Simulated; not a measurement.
# Zr3SbC antiperovskite: lattice stability ahead of a resistivity run

The plan: relax Zr3SbC antiperovskite, check its phonons, and, if the lattice is stable, compute its Eliashberg function and ρ(T).

Calculated with an electronic-structure code; DFT PBE, scalar-relativistic, plane waves, PAW; PAW set soft_1.

The structure was built from a prototype and need not be the compound's stable phase.

### Step 1. Starting point

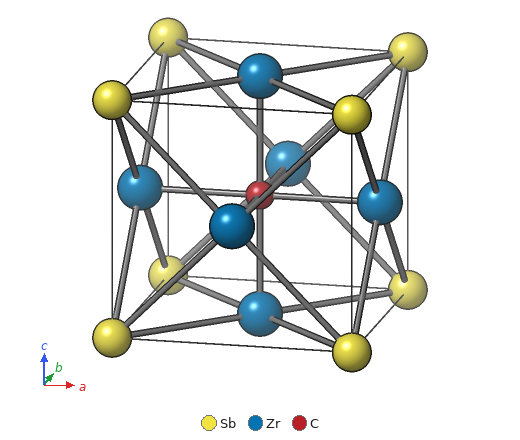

The starting structure, seen slightly off an axis (antimony yellow, zirconium blue, carbon red). Some periodic images of atoms are drawn too.

### Step 2. Rough relaxation

Large forces or a large pressure at the start call for a first relaxation with loose thresholds.

Contents of input.yaml:

```yaml
crystal:
  lattice:
    - [4.70168, 0.0, 0.0]
    - [0.0, 4.70168, 0.0]
    - [0.0, 0.0, 4.70168]
  atoms:
    - { symbol: Sb, position: [0.0, 0.0, 0.0] }
    - { symbol: Zr, position: [0.5, 0.5, 0.0] }
    - { symbol: Zr, position: [0.5, 0.0, 0.5] }
    - { symbol: Zr, position: [0.0, 0.5, 0.5] }
    - { symbol: C, position: [0.5, 0.5, 0.5] }
kpoints:
  mp_grid: { grid: [4, 4, 4] }
hamiltonian:
  xc: pbe
  pseudopotentials: { kind: paw, paw: { folder: soft_1 } }
scf:
  occupations: { method: gaussian, width: 0.1 }
output:
  forces: true
  stress: true
  eigenvalues: true
relax:
  adjacent_minimum: "off"
  f_tol: 0.05
  max_steps: 80
  cell: { stress_tol: 0.5 }
```

Run with:

```bash
> dft run input.yaml --threads 8 --pin off --max-ram 20480MiB --backend cpu --events-out ev --progress --plain --runs-dir out
```

Numbers of over 12 decimals in the logs are rounded to 6 here.

Log:

```text
The last accepted step is kept in <dir> (removed where the run ends without a failure and the disk answers)
Engine: dft, aarch64-unknown-linux-gnu
Pseudopotentials: kind: paw
Pseudopotential: Sb, paw, valence charge 15, recommended cutoff 420 eV (normal), soft_1/Sb.paw
Pseudopotential: Zr, paw, valence charge 12, recommended cutoff 420 eV (normal), soft_1/Zr.paw
Pseudopotential: C, paw, valence charge 4, recommended cutoff 420 eV (normal), soft_1/C.paw
Functional definition: PBE
  parameter kappa = 0.804
  parameter beta = 0.066725
  exchange = pbe_x(kappa = kappa, mu = beta*pi^2/3)
  correlation = pbe_c(beta = beta)
Crystal: 5 atoms, lattice volume = 103.934 Å³
Basis set: ecut = 420 eV, 2007 PW (Γ), exchange–correlation on 64×64×64 points (8 copies of the dense FFT grid, shifted against one another)
Bands: 33, of which v1, the nominal top of the filled ones, is band 28 counted from 1 (27 counted from 0)
Symmetry: 48 space group operations
Space group: Pm-3m (ITA 221), of the structure as read, at distance tolerance 4.7e-5 Å
k-points: 10 of 64
Non-local potential: Sb, projectors of the file, l = 0: 2, l = 1: 2, l = 2: 2, l = 3: 1
Non-local potential: Zr, projectors of the file, l = 0: 3, l = 1: 2, l = 2: 2, l = 3: 1
Non-local potential: C, projectors of the file, l = 0: 2, l = 1: 2, l = 2: 1
PAW form: soft (Blöchl's): semilocal exchange-correlation on the pseudo side does not see the compensation charge
PAW one-centre angular grid: Sb, 590 points (default); XC on 64 Gauss nodes
PAW one-centre angular grid: Zr, 590 points (default); XC on 64 Gauss nodes
PAW one-centre angular grid: C, 110 points (default); XC on 64 Gauss nodes
Initial density: superposition of atomic densities (chi_scale 0.1, normalization cell, long waves kept (reshape's long-wave potential 0.00 eV rms))
Initial wavefunctions: pseudopotential atomic-orbital guess
Functional: x = pbe(κ = 0.804, μ = 0.219515), c = pbe(β = 0.066725)
SCF iter   1: F=—  HF=-19292.816604 eV  |F-HF|=—  |Δ(HF+E_count)|=         —  Δρ=6.38e-2  dr2=1.43e1  ethr=3.10e-3  ⟨swp⟩=5.3  Hψ=1306  notcnv=0
preconditioner: auto → Kerker (q_TF=auto, 2.454 Å⁻¹)  [metal: Δε(μ)=0.046 eV  Ē_g=5.483 eV  σ=0.100 eV  W_gap=0.26  n_scr=26 (ndim 8)  ℏωp=16.7 eV  f_vac=0.000  D(μ)=8.00/eV (n_scr^D=80)]
SCF iter   2: F=—  HF=-19290.216344 eV  |F-HF|=—  |Δ(HF+E_count)|=    2.60e0  Δρ=3.02e-2  dr2=3.63e0  ethr=3.10e-3  ⟨swp⟩=2.7  Hψ=628  notcnv=0  defer=2
SCF iter   3: F=—  HF=-19289.351773 eV  |F-HF|=—  |Δ(HF+E_count)|=   8.65e-1  Δρ=1.23e-2  dr2=3.44e-1  ethr=3.10e-3  ⟨swp⟩=2.6  Hψ=549  notcnv=0  defer=2
SCF iter   4: F=—  HF=-19289.266262 eV  |F-HF|=—  |Δ(HF+E_count)|=   8.55e-2  Δρ=1.97e-3  dr2=4.73e-3  ethr=6.26e-4  ⟨swp⟩=2.3  Hψ=487  notcnv=0  defer=2
SCF iter   5: F=—  HF=-19289.267074 eV  |F-HF|=—  |Δ(HF+E_count)|=   8.12e-4  Δρ=7.19e-4  dr2=3.94e-4  ethr=8.60e-6  ⟨swp⟩=3.2  Hψ=680  notcnv=0  defer=1
SCF iter   6: F=—  HF=-19289.267042 eV  |F-HF|=—  |Δ(HF+E_count)|=   3.20e-5  Δρ=1.73e-4  dr2=3.78e-5  ethr=7.17e-7  ⟨swp⟩=2.0  Hψ=551  notcnv=0  defer=1
SCF iter   7: F=—  HF=-19289.267087 eV  |F-HF|=—  |Δ(HF+E_count)|=   4.53e-5  Δρ=3.95e-5  dr2=4.55e-6  ethr=6.88e-8  ⟨swp⟩=2.0  Hψ=568  notcnv=0  defer=1
SCF iter   8: F=-19289.267086 eV  HF=-19289.267086 eV  |F-HF|=2.24e-8  |Δ(HF+E_count)|=   9.34e-7  Δρ=8.16e-6  dr2=7.28e-8  ethr=1.82e-10  ⟨swp⟩=5.8  Hψ=1697  notcnv=0
SCF 1 converged in 8 iterations: F = -19289.267086 eV  dr2 = 7.28e-8
  greatest PAW one-centre occupation: 0.996 electrons in one spin orbital (limit 2), on the Zr atom at site 3 (counted from 0), in its partial waves of l = 0
relax step   1: F+E_penalty+E_count = -19289.26708637 eV  Δ(F+E_penalty+E_count) = +0.000e0 eV  max|allowed force component| = 2.645e-29 eV/Å  Δτ_max = 0.0000 Å  P = -9.791 GPa  Ω = 103.934 Å³  (8 SCF iters, dr2 threshold 1.00e-7 eV, accepted)
Crystal: 5 atoms, lattice volume = 89.463 Å³
Basis set: ecut = 420 eV, 1743 PW (Γ), exchange–correlation on 64×64×64 points (8 copies of the dense FFT grid, shifted against one another)
Initial density: handed on by an earlier stage of this run
Initial wavefunctions: those handed on with the density
iter 1 solved again at ethr=1.80e-3 eV; its pass at ethr=3.10e-3 eV (dr2=9.91e-1 eV) is discarded
SCF iter   1: F=—  HF=-19289.615630 eV  |F-HF|=—  |Δ(HF+E_count)|=         —  Δρ=2.07e-2  dr2=1.02e0  ethr=1.80e-3  ⟨swp⟩=1.0  Hψ=1761  notcnv=0
preconditioner: auto → Kerker (q_TF=auto, 2.516 Å⁻¹)  [metal: Δε(μ)=0.012 eV  Ē_g=5.746 eV  σ=0.100 eV  W_gap=0.07  n_scr=26 (ndim 8)  ℏωp=18.0 eV  f_vac=0.000  D(μ)=13.71/eV (n_scr^D=250)]
SCF iter   2: F=—  HF=-19289.464757 eV  |F-HF|=—  |Δ(HF+E_count)|=   1.51e-1  Δρ=9.42e-3  dr2=2.79e-1  ethr=1.80e-3  ⟨swp⟩=2.1  Hψ=386  notcnv=0
SCF iter   3: F=—  HF=-19289.402202 eV  |F-HF|=—  |Δ(HF+E_count)|=   6.26e-2  Δρ=2.06e-3  dr2=1.42e-2  ethr=5.07e-4  ⟨swp⟩=2.1  Hψ=521  notcnv=0
SCF iter   4: F=—  HF=-19289.398467 eV  |F-HF|=—  |Δ(HF+E_count)|=   3.73e-3  Δρ=4.33e-4  dr2=1.21e-4  ethr=2.59e-5  ⟨swp⟩=2.0  Hψ=439  notcnv=0
SCF iter   5: F=—  HF=-19289.398398 eV  |F-HF|=—  |Δ(HF+E_count)|=   6.89e-5  Δρ=1.11e-4  dr2=6.51e-6  ethr=2.21e-7  ⟨swp⟩=2.0  Hψ=603  notcnv=0
SCF iter   6: F=—  HF=-19289.398399 eV  |F-HF|=—  |Δ(HF+E_count)|=   2.91e-7  Δρ=2.49e-5  dr2=6.56e-7  ethr=9.09e-10  ⟨swp⟩=7.8  Hψ=1559  notcnv=0
SCF iter   7: F=-19289.398399 eV  HF=-19289.398399 eV  |F-HF|=1.95e-8  |Δ(HF+E_count)|=   1.72e-7  Δρ=5.40e-6  dr2=3.22e-8  ethr=9.09e-10  ⟨swp⟩=4.2  Hψ=1093  notcnv=0
the search or the solves at the SCF's close seem to have found levels that the self-consistency loop had missed (the run counts 1). By its estimate they hold under 1e-12 electrons; where the run keeps them, the occupations were computed again with them
SCF 2 converged in 7 iterations: F = -19289.398399 eV  dr2 = 3.22e-8
  greatest PAW one-centre occupation: 0.997 electrons in one spin orbital (limit 2), on the Zr atom at site 2 (counted from 0), in its partial waves of l = 0
relax step   2: F+E_penalty+E_count = -19289.39839860 eV  Δ(F+E_penalty+E_count) = -1.313e-1 eV  max|allowed force component| = 1.121e-29 eV/Å  Δτ_max = 0.0000 Å  P = +9.439 GPa  Ω = 89.463 Å³  energy of the carried Pulay correction = +3.176e-3 eV  (7 SCF iters, dr2 threshold 5.00e-7 eV, accepted)
Crystal: 5 atoms, lattice volume = 96.026 Å³
Basis set: ecut = 420 eV, 1863 PW (Γ), exchange–correlation on 64×64×64 points (8 copies of the dense FFT grid, shifted against one another)
iter 1 solved again at ethr=4.85e-4 eV; its pass at ethr=3.10e-3 eV (dr2=2.67e-1 eV) is discarded
SCF iter   1: F=—  HF=-19289.614478 eV  |F-HF|=—  |Δ(HF+E_count)|=         —  Δρ=1.02e-2  dr2=2.70e-1  ethr=4.85e-4  ⟨swp⟩=1.0  Hψ=1867  notcnv=0
preconditioner: auto → Kerker (q_TF=auto, 2.486 Å⁻¹)  [metal: Δε(μ)=0.010 eV  Ē_g=5.400 eV  σ=0.100 eV  W_gap=0.06  n_scr=26 (ndim 8)  ℏωp=17.4 eV  f_vac=0.000  D(μ)=10.82/eV (n_scr^D=146)]
SCF iter   2: F=—  HF=-19289.572215 eV  |F-HF|=—  |Δ(HF+E_count)|=   4.23e-2  Δρ=4.62e-3  dr2=7.51e-2  ethr=4.85e-4  ⟨swp⟩=2.0  Hψ=381  notcnv=0
SCF iter   3: F=—  HF=-19289.555034 eV  |F-HF|=—  |Δ(HF+E_count)|=   1.72e-2  Δρ=1.05e-3  dr2=3.40e-3  ethr=1.37e-4  ⟨swp⟩=2.0  Hψ=418  notcnv=0
SCF iter   4: F=—  HF=-19289.554173 eV  |F-HF|=—  |Δ(HF+E_count)|=   8.61e-4  Δρ=2.05e-4  dr2=3.20e-5  ethr=6.18e-6  ⟨swp⟩=2.0  Hψ=481  notcnv=0
SCF iter   5: F=—  HF=-19289.554141 eV  |F-HF|=—  |Δ(HF+E_count)|=   3.18e-5  Δρ=4.86e-5  dr2=1.96e-6  ethr=5.83e-8  ⟨swp⟩=2.1  Hψ=600  notcnv=0
SCF iter   6: F=-19289.554141 eV  HF=-19289.554141 eV  |F-HF|=6.92e-8  |Δ(HF+E_count)|=   9.23e-8  Δρ=9.58e-6  dr2=1.01e-7  ethr=9.09e-10  ⟨swp⟩=6.2  Hψ=1483  notcnv=0
the search or the solves at the SCF's close seem to have found levels that the self-consistency loop had missed (the run counts 1). By its estimate they hold under 1e-12 electrons; where the run keeps them, the occupations were computed again with them
SCF 3 converged in 6 iterations: F = -19289.554141 eV  dr2 = 1.01e-7
  greatest PAW one-centre occupation: 0.997 electrons in one spin orbital (limit 2), on the Zr atom at site 3 (counted from 0), in its partial waves of l = 0
relax step   3: F+E_penalty+E_count = -19289.55414108 eV  Δ(F+E_penalty+E_count) = -1.557e-1 eV  max|allowed force component| = 1.361e-29 eV/Å  Δτ_max = 0.0000 Å  P = -1.145 GPa  Ω = 96.026 Å³  energy of the carried Pulay correction = +1.679e-3 eV  (6 SCF iters, dr2 threshold 5.00e-7 eV, accepted)
[...]
relax step   4: F+E_penalty+E_count = -19289.55727607 eV  Δ(F+E_penalty+E_count) = -3.135e-3 eV  max|allowed force component| = 7.925e-29 eV/Å  Δτ_max = 0.0000 Å  P = -0.107 GPa  Ω = 95.270 Å³  energy of the carried Pulay correction = +1.846e-3 eV  (6 SCF iters, dr2 threshold 5.00e-7 eV, accepted)
Initial wavefunctions: pseudopotential atomic-orbital guess (no wavefunctions were taken with the density)
iter 1 solved again at ethr=5.96e-8 eV; its pass at ethr=3.10e-3 eV (dr2=3.28e-5 eV) is discarded
SCF iter   1: F=—  HF=-19289.555932 eV  |F-HF|=—  |Δ(HF+E_count)|=         —  Δρ=8.69e-5  dr2=9.74e-7  ethr=5.96e-8  ⟨swp⟩=3.2  Hψ=2324  notcnv=0
preconditioner: auto → Kerker (q_TF=auto, 2.490 Å⁻¹)  [metal: Δε(μ)=0.012 eV  Ē_g=5.458 eV  σ=0.100 eV  W_gap=0.07  n_scr=26 (ndim 8)  ℏωp=17.4 eV  f_vac=0.000  D(μ)=11.08/eV (n_scr^D=170)]
SCF iter   2: F=—  HF=-19289.555897 eV  |F-HF|=—  |Δ(HF+E_count)|=   3.51e-5  Δρ=4.64e-5  dr2=2.42e-7  ethr=1.77e-9  ⟨swp⟩=2.0  Hψ=572  notcnv=0
SCF iter   3: F=—  HF=-19289.555898 eV  |F-HF|=—  |Δ(HF+E_count)|=   8.67e-7  Δρ=5.93e-6  dr2=9.56e-9  ethr=4.41e-10  ⟨swp⟩=2.7  Hψ=597  notcnv=0
iter 4 did not close the SCF: its close was put off for the readings that it lacked (scf_convergence_deferred on its scf_iter line)
SCF iter   4: F=-19289.555898 eV  HF=-19289.555898 eV  |F-HF|=9.46e-11  |Δ(HF+E_count)|=   1.07e-8  Δρ=5.68e-7  dr2=2.16e-10  ethr=1.74e-11  ⟨swp⟩=2.0  Hψ=422  notcnv=0
iter 5 did not close the SCF: its close was put off for the readings that it lacked (scf_convergence_deferred on its scf_iter line)
SCF iter   5: F=-19289.555898 eV  HF=-19289.555898 eV  |F-HF|=0.00e0  |Δ(HF+E_count)|=  3.64e-12  Δρ=1.88e-7  dr2=2.19e-11  ethr=1.00e-12  ⟨swp⟩=2.3  Hψ=587  notcnv=0
SCF iter   6: F=-19289.555898 eV  HF=-19289.555898 eV  |F-HF|=7.28e-12  |Δ(HF+E_count)|=  7.28e-12  Δρ=3.97e-8  dr2=1.49e-12  ethr=1.00e-12  ⟨swp⟩=2.0  Hψ=937  notcnv=0
SCF 5 converged in 6 iterations: F = -19289.555898 eV  dr2 = 1.49e-12
relax step   5: F+E_penalty+E_count = -19289.55589819 eV  Δ(F+E_penalty+E_count) = +1.378e-3 eV  max|allowed force component| = 3.029e-29 eV/Å  Δτ_max = 0.0000 Å  P = -0.123 GPa  Ω = 95.270 Å³  stress off target by 1.23e-1 GPa  SCF on the basis re-selected at this cell (its energy is not comparable with the rows above)  (6 SCF iters)
basis re-selected at this cell: Δ(F+E_penalty+E_count) = +1.378e-3 eV, ΔP = -0.016 GPa vs the last step (what re-selecting the basis moved, of the pressure what is left beyond the Pulay correction that the steps carried, after the strain that the cell walked since its last selection, with what the two solves' SCF thresholds leave and, on support functions, any second-order correction that the steps lacked; it is no m [...]
SCF converged after 6 iterations
Free energy (F): -19289.555898 eV
Harris-Foulkes:  -19289.555898 eV  (|F-HF|=7.28e-12)
Internal energy: -19289.500480 eV  (E = F + TS)
E sigma→0 (E₀):  -19289.528189 eV
Entropy (-TS):   -0.055418 eV (-11.084 meV/atom)
Fermi energy:    15.031401 eV
--- Per-component energies (eV) ---
  E_band       = -343.543431
  E_kinetic    = 1203.617319
  E_local      = -3149.499471  (includes V_loc(G=0)·N_el)
  E_nonlocal   = 639.464165
  E_hartree    = 1158.575730
  E_xc         = -611.882574
  E_vxc        = -700.206891  (∫ρ·V_xc dr)
  E_paw        = -13539.197172  (= ΣΔE_a)
  E_vpaw       = -654.070056  (= ΣTr[D̂ρ^β])
  E_aug_tail   = 0.000077  (compensation charges beyond the density's cutoff)
  E_ewald      = -4990.578554
  E_smearing   = -0.055418  (= −TS)
  E_closure    = 0.000000  (closes the sum)
  Σ components = -19289.555898   (vs F -19289.555898, Δ=0.00e0)
--- Forces (eV/Å), atoms counted from 1 ---
  atom   1  Sb    -0.00000000     0.00000000     0.00000000
  atom   2  Zr    -0.00000000    -0.00000000     0.00000000
  atom   3  Zr    -0.00000000    -0.00000000    -0.00000000
  atom   4  Zr     0.00000000     0.00000000    -0.00000000
  atom   5  C      0.00000000     0.00000000     0.00000000
  max |Σ_I F_I| component: 3.31e-29 eV/Å
--- Stress (GPa, compression-positive) ---
       -0.122898      -0.000000      -0.000000
       -0.000000      -0.122898       0.000000
       -0.000000       0.000000      -0.122898
  P = ⅓ Tr σ = -0.1229 GPa (-1.229 kbar)
--- Band table (eV; the first three rows and the last of 10) ---
  k-point 0: bands = [... 24 lower, 12.8619, 12.8619, 12.8619, 14.4206, 14.4206, 14.4206, 15.9687, 16.4944, ... 1 higher]
  k-point 1: bands = [... 24 lower, 12.6615, 13.0272, 13.0770, 13.9858, 15.3556, 15.3556, 15.9595, 16.9360, ... 1 higher]
  k-point 2: bands = [... 24 lower, 12.5055, 13.3709, 13.9311, 15.1255, 15.3873, 16.0335, 16.2282, 16.2282, ... 1 higher]
  k-point 9: bands = [... 24 lower, 11.5870, 14.5888, 14.5888, 14.5888, 15.1926, 15.1926, 15.1926, 16.5326, ... 1 higher]
--- Relaxed structure (4 steps of the walk, 4 accepted, 1 SCFs on fresh bases) ---
  F+E_penalty+E_count = -19289.55589819 eV   max|allowed force component| = 3.029e-29 eV/Å   (the final SCF, on the basis selected at the relaxed cell)
  cell:  # Å, volume = 95.2701 Å³
    - [4.567223, 0, 0]
    - [0, 4.567223, 0]
    - [0, 0, 4.567223]
  atoms:
    - { symbol: Sb, position: [0, 0, 0] }
    - { symbol: Zr, position: [0.500000, 0.500000, 0] }
    - { symbol: Zr, position: [0.500000, 0, 0.500000] }
    - { symbol: Zr, position: [0, 0.500000, 0.500000] }
    - { symbol: C, position: [0.500000, 0.500000, 0.500000] }
```

It took 4.7 s on 8 threads of Arm Neoverse N1, shared host; peak memory 0.47 GiB.

The steps of the relaxation:

| step | energy less that of the first step (eV) | largest force component (eV/Å) | pressure (GPa) | volume (Å³) |
| --- | --- | --- | --- | --- |
| 1 | 0.0000 | 0.0000 | -9.79 | 103.93 |
| 2 | -0.1313 | 0.0000 | 9.44 | 89.46 |
| 3 | -0.2871 | 0.0000 | -1.14 | 96.03 |
| 4 | -0.2902 | 0.0000 | -0.11 | 95.27 |
| 5* | -0.2888 | 0.0000 | -0.12 | 95.27 |

Relaxation steps marked * repeat the geometry before them on a plane-wave basis chosen anew for their cell, so energy and pressure can jump there.

The run keeps the 48 symmetry operations that it works with, so distortions that break them were not tested.

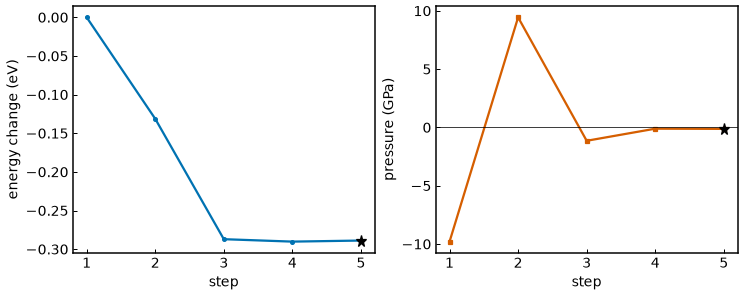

Energy and pressure along the relaxation. Stars mark steps on a basis chosen anew.

| conventional cell, symmetrised | before | after | change |
| --- | --- | --- | --- |
| a (Å) | 4.702 | 4.567 | -2.9 % |
| b (Å) | 4.702 | 4.567 | -2.9 % |
| c (Å) | 4.702 | 4.567 | -2.9 % |
| volume (Å³/atom) | 20.79 | 19.05 | -8.3 % |

The relaxed structure:

```xyz
5
Lattice="4.5672 0.0000 0.0000 0.0000 4.5672 0.0000 0.0000 0.0000 4.5672" Properties=species:S:1:pos:R:3 pbc="T T T"
Sb    0.0000    0.0000    0.0000
Zr    2.2836    2.2836    0.0000
Zr    2.2836    0.0000    2.2836
Zr    0.0000    2.2836    2.2836
C     2.2836    2.2836    2.2836
```

This step gave:

* pressure: -0.1229 GPa
* volume per atom: 19.05 Å³/atom
* metallic on mesh: yes
* gap on the k-mesh: 0 eV

The largest force is now zero by symmetry and the largest stress component 0.12 GPa.

### Step 3. Relaxation

Lattice constant and positions set the bands and the force constants, so the cell is relaxed first.

input.yaml, the sections that differ from step 2:

```yaml
crystal:
  lattice:
    - [4.5672225232, 0.0, 0.0]
    - [0.0, 4.5672225232, 0.0]
    - [0.0, 0.0, 4.5672225232]
  atoms:
    - { symbol: Sb, position: [0.0, 0.0, 0.0] }
    - { symbol: Zr, position: [0.5, 0.5, 0.0] }
    - { symbol: Zr, position: [0.5, 0.0, 0.5] }
    - { symbol: Zr, position: [0.0, 0.5, 0.5] }
    - { symbol: C, position: [0.5, 0.5, 0.5] }
kpoints:
  mp_grid: { grid: [6, 6, 6] }
relax:
  adjacent_minimum: "off"
  f_tol: 0.005
  max_steps: 80
  cell: { stress_tol: 0.05 }
# hamiltonian, scf, output: as in step 2
```

Log:

```text
[the first part of the log is left out]
  E_ewald      = -4989.840207
  E_smearing   = -0.038536  (= −TS)
  E_closure    = 0.000000  (closes the sum)
  Σ components = -19289.595158   (vs F -19289.595158, Δ=0.00e0)
[...]
--- Stress (GPa, compression-positive) ---
        0.000090      -0.000000       0.000000
       -0.000000       0.000090       0.000000
        0.000000       0.000000       0.000090
  P = ⅓ Tr σ = 0.0001 GPa (0.001 kbar)
--- Band table (eV; the first three rows and the last of 20) ---
[...]
--- Relaxed structure (3 steps of the walk, 2 accepted, 1 SCFs on fresh bases) ---
[...]
cell:  # Å, volume = 95.3124 Å³
    - [4.567898, 0, 0.0]
    - [0, 4.567898, 0]
    - [0.0, 0, 4.567898]
  atoms:
    - { symbol: Sb, position: [0, 0, 0] }
    - { symbol: Zr, position: [0.5, 0.5, 0] }
    - { symbol: Zr, position: [0.5, 0, 0.5] }
    - { symbol: Zr, position: [0, 0.5, 0.5] }
    - { symbol: C, position: [0.5, 0.5, 0.5] }
```

It took 5 s on 8 threads; peak memory 0.51 GiB; 32 s of CPU time.

Little changed from the start: no atom moved by 0.005 Å and no cell edge by 0.1 %.

Numbers from this step:

```yaml
pressure: 9.01e-5 GPa
volume_per_atom: 19.06 Å³/atom
```

The largest force is now zero by symmetry and the largest stress component 9.0e-5 GPa, small enough for phonons.

(Continued in part 2 of 3.)

[Logs are printed without paths, hosts, clocks, repeated set-up lines and the standing remarks that a program may print on its own settings, such as how far it seeks lower states.]

[Hosts, paths, dates, database ids (printed as entryN), source tags and the programs' standing remarks are cut or masked in the printed files.]
